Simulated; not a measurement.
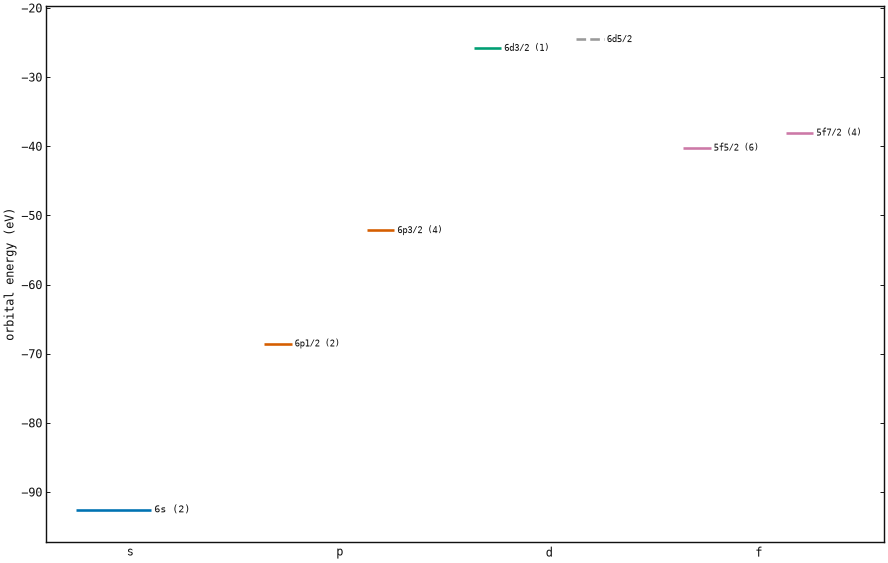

Figure 1. The outer levels are drawn by angular momentum (occupations in brackets, the lower j at the left of each column, empty levels dashed). The highest occupied level is 6d3/2 at −25.8 eV. The highest 3 occupied levels, from the top down, are 6d3/2 (−25.8 eV), 5f7/2 (−38.0 eV), 5f5/2 (−40.2 eV). The lowest empty level drawn is 6d5/2 at −24.5 eV. Spin-orbit splittings: 6d 1.28 eV, 5f 2.18 eV, 6p 16.4 eV.

Fm³⁺: atomic calculation

System: the Fm³⁺ ion in the configuration [Rn] 5f10 6d1 (5f5/2: 6, 5f7/2: 4, 6d3/2: 1).
Method: Dirac Kohn-Sham, PBEsol, spin-unpolarised, spherical densities, finite nucleus (the in-house radial solver).

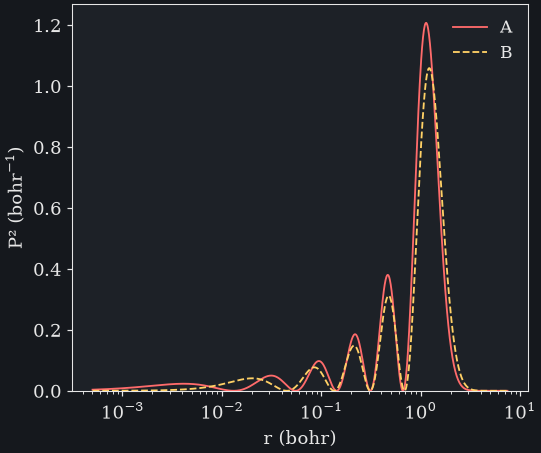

Figure 2. The radial probability densities P² (large components) of 6s and 6p1/2. A is 6s; B is 6p1/2. 6s: outer maximum at 1.13 bohr, ⟨r⟩ = 1.23 bohr, 5 nodes, eigenvalue −92.5 eV; 6p1/2: outer maximum at 1.22 bohr, ⟨r⟩ = 1.35 bohr, 4 nodes, eigenvalue −68.5 eV.

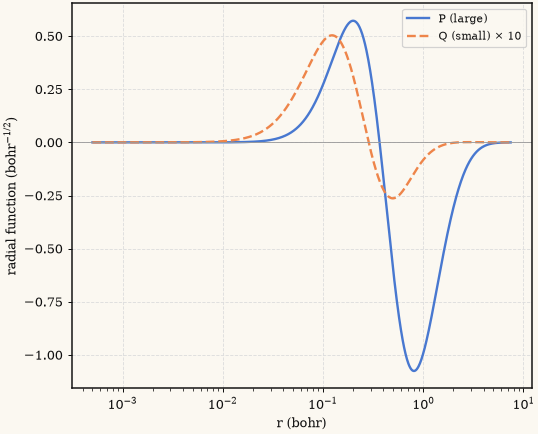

Figure 3. The large and small radial components of the 5f5/2 spinor. The spinor has κ = 3: the large component has l = 3 and 1 radial node (r = 0.367 bohr), the small one has l = 2. The small component carries 0.057 % of the norm; ⟨r⟩ = 1.02 bohr and the eigenvalue is −40.2 eV.

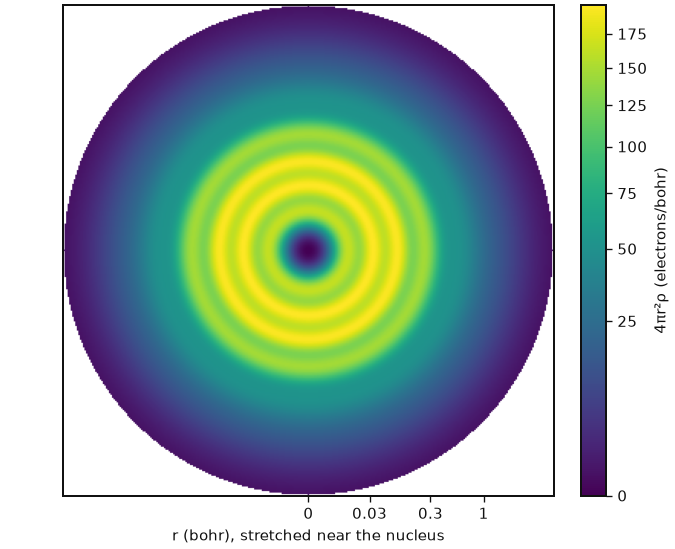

Figure 4. The radial density 4πr²ρ as a disc about the nucleus, with the radius drawn as r to the power 0.3. There are 4 maxima, at r = 0.00748, 0.0370, 0.105 and 0.255 bohr, parted by minima at 0.0160, 0.0654 and 0.184 bohr, inside which lie 2.1, 10.8 and 30.3 electrons. The configuration has 6 principal shells, so not every shell has a maximum of its own.

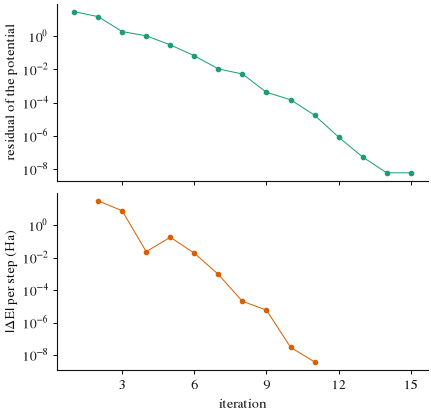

Figure 5. Convergence: residual of the potential and change of the energy from step to step (the smallest changes aren't drawn) against the iteration. The residual falls almost steadily, with no more than small rises or pauses. It goes from 30 to 6.0×10⁻⁹ in 15 steps.

Input and output of the run follow.

## Input
```
Z 100
configuration [Rn] 5f10 6d1
relativity Dirac
functional pbe_sol,pbe_sol
spin unpolarised
j_filling energy
nucleus finite rms 5.8852 fm
c 137.035999084
```

Energies in input and log are in hartree, lengths in bohr (the nuclear radius in fm).

Launched within a batch (the task file carries these settings):
```bash
python <driver script> task.json out
```

## Log
```
1s1/2   1   2.0000       -5223.13563926
2s1/2   1   2.0000       -1008.91243926
2p1/2   1   2.0000        -977.40018812
2p3/2   1   4.0000        -762.67281439
3s1/2   1   2.0000        -262.21978098
3p1/2   1   2.0000        -247.43778008
3p3/2   1   4.0000        -196.89556485
3d3/2   1   4.0000        -173.55175854
3d5/2   1   6.0000        -163.83672944
4s1/2   1   2.0000         -70.84376153
4p1/2   1   2.0000         -63.93671298
4p3/2   1   4.0000         -50.21171992
4d3/2   1   4.0000         -39.28197325
4d5/2   1   6.0000         -36.84467772
4f5/2   1   6.0000         -22.43874023
4f7/2   1   8.0000         -21.76162563
5s1/2   1   2.0000         -17.27351801
5p1/2   1   2.0000         -14.40923330
5p3/2   1   4.0000         -10.83948022
5d3/2   1   4.0000          -6.63414500
5d5/2   1   6.0000          -6.10318601
5f5/2   1   6.0000          -1.47753011
5f7/2   1   4.0000          -1.39746810
6s1/2   1   2.0000          -3.40038891
6p1/2   1   2.0000          -2.51823809
6p3/2   1   4.0000          -1.91582462
6d3/2   1   1.0000          -0.94754173
6d5/2   1   0.0000          -0.90055660
Etot -34871.02109638301
Ekin 44873.16443110671
Encl -91923.10378559306
Eh 12730.28538824058
Exc -551.3671301372327
err 5.997585548383312e-09
it 15
```

## Orbitals

| orbital | occupation | energy (eV) | ⟨r⟩ (bohr) | outer maximum (bohr) |
| --- | --- | --- | --- | --- |
| 1s | 2 | −142128.8 | 0.01201 | 0.00692 |
| 2s | 2 | −27453.9 | 0.04949 | 0.0426 |
| 2p1/2 | 2 | −26596.4 | 0.03951 | 0.0295 |
| 2p3/2 | 4 | −20753.4 | 0.05089 | 0.0396 |
| 3s | 2 | −7135.4 | 0.1294 | 0.121 |
| 3p1/2 | 2 | −6733.1 | 0.1209 | 0.111 |
| 3p3/2 | 4 | −5357.8 | 0.1412 | 0.131 |
| 3d3/2 | 4 | −4722.6 | 0.1211 | 0.0998 |
| 3d5/2 | 6 | −4458.2 | 0.1270 | 0.105 |
| 4s | 2 | −1927.8 | 0.2793 | 0.268 |
| 4p1/2 | 2 | −1739.8 | 0.2760 | 0.263 |
| 4p3/2 | 4 | −1366.3 | 0.3148 | 0.300 |
| 4d3/2 | 4 | −1068.9 | 0.3085 | 0.286 |
| 4d5/2 | 6 | −1002.6 | 0.3196 | 0.297 |
| 4f5/2 | 6 | −610.589 | 0.3022 | 0.247 |
| 4f7/2 | 8 | −592.164 | 0.3075 | 0.252 |
| 5s | 2 | −470.036 | 0.5672 | 0.544 |
| 5p1/2 | 2 | −392.095 | 0.5837 | 0.555 |
| 5p3/2 | 4 | −294.957 | 0.6647 | 0.629 |
| 5d3/2 | 4 | −180.524 | 0.7252 | 0.665 |
| 5d5/2 | 6 | −166.076 | 0.7526 | 0.688 |
| 6s | 2 | −92.529 | 1.231 | 1.13 |
| 6p1/2 | 2 | −68.525 | 1.354 | 1.22 |
| 6p3/2 | 4 | −52.132 | 1.592 | 1.42 |
| 5f5/2 | 6 | −40.206 | 1.023 | 0.808 |
| 5f7/2 | 4 | −38.027 | 1.051 | 0.824 |
| 6d3/2 | 1 | −25.784 | 2.174 | 1.83 |
| 6d5/2 | 0 | −24.505 | 2.272 | 1.92 |

## Key numbers

- outcome: converged
- total energy: −34871.0211 hartree
- kinetic energy: 44873.1644 hartree
- electron–nucleus energy: −91923.1038 hartree
- Hartree energy: 12730.2854 hartree
- exchange–correlation energy: −551.367130 hartree
- radius at density 0.001 e/bohr³: 3.53 bohr
- SCF iterations: 15
- hardware: 1 CPU thread, shared host

Timing: the run behind this took 0.23 s on one thread (processor not recorded).
